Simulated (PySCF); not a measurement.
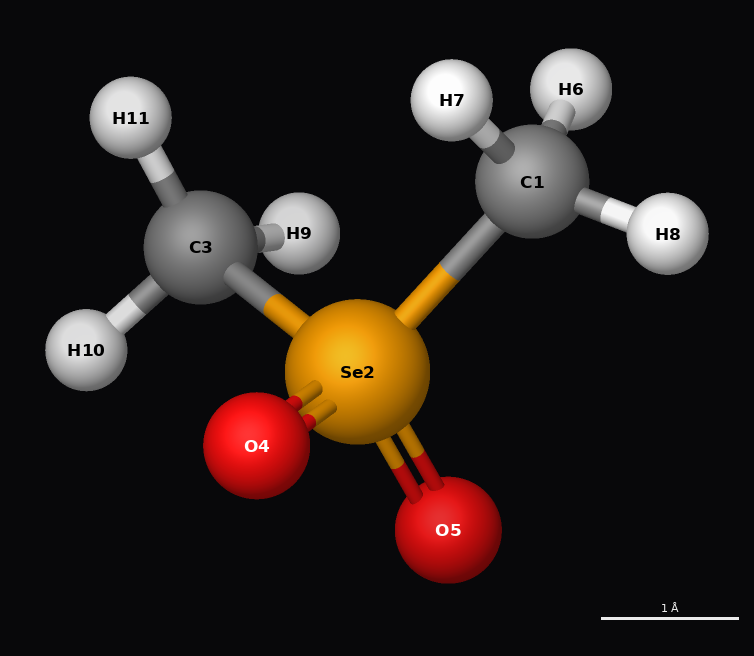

Orthographic view with a scale bar. Geometry: a distorted geometry made from a computed GFN2-xTB structure, not a minimum.

Give an XYZ file in the frame of the picture: x to the right, y up, z towards the viewer, origin at the mean of the atomic positions.

```xyz
11
C2H6O2Se
C    1.23   0.60   0.73
Se  -0.05  -0.79   0.30
C   -1.19   0.12  -0.92
O   -0.78  -1.33   1.51
O    0.62  -1.95  -0.54
H    1.52   1.28  -0.24
H    0.64   1.20   1.49
H    2.22   0.22   1.13
H   -0.47   0.22  -1.78
H   -2.03  -0.63  -1.07
H   -1.71   1.07  -0.62
```

Time and hardware: the PBE0/pcSseg-1 NMR shielding run behind this (11 atoms in its input) took 11 s of wall time on one thread (processor not recorded).
